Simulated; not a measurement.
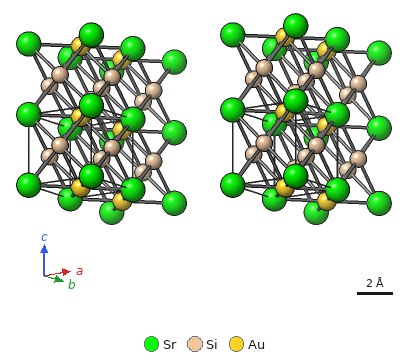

Two geometries of a crystal of SrSi2Au (a generated structure, set up in P4/mmm) (coarse preliminary run), drawn at one scale. One is the start of a relaxation, the other its converged end. A ball-and-stick model of the cell of the calculation, repeated 1 × 2 × 2 with one cell outlined, seen from a free direction.

Theory: DFT PBE, scalar-relativistic, plane waves, PAW. Set-up: plane-wave cutoff 420 eV; k-point mesh 4 × 4 × 4; occupations gaussian; smearing width 0.1 eV; no spin polarisation; cell and atoms relaxed; force threshold 0.04 eV/Å; at most 70 steps.

Q: Which geometry has the lower energy?

A: The right one is the relaxed one. No atom moves by more than 0.005 Å relative to the cell. Cell: a = b 4.313 → 4.339 Å (+0.6 %), c 4.153 → 4.422 Å (+6.5 %). Volume +7.7 %. Some distances before and after: Si–Sr 2.994 → 3.097 Å, Au–Si 2.994 → 3.097 Å, Au–Sr 3.050 → 3.068 Å. Bond angles that change, for instance: Sr–Si–Sr 87.8° → 91.1°, Sr–Si–Sr 92.2° → 88.9°. The space group stays P4/mmm (No. 123). After 2 accepted moves (3 points after the start) the energy has fallen by 36.8 meV per atom. All forces vanish by symmetry, so only the cell relaxes. Pressure: 5.73 GPa at the start and 0.22 GPa at the end. The SCF was repeated once at an unchanged geometry on a basis and grid sized afresh for the cell, which shifted the energy by 0.3 meV per atom at most. The run took 9.2 s on 1 thread of Arm Neoverse V1 (shared host), peak memory 0.35 GiB.

Limits of the set-up: the k-point mesh may be coarse for a cell with partly filled bands.
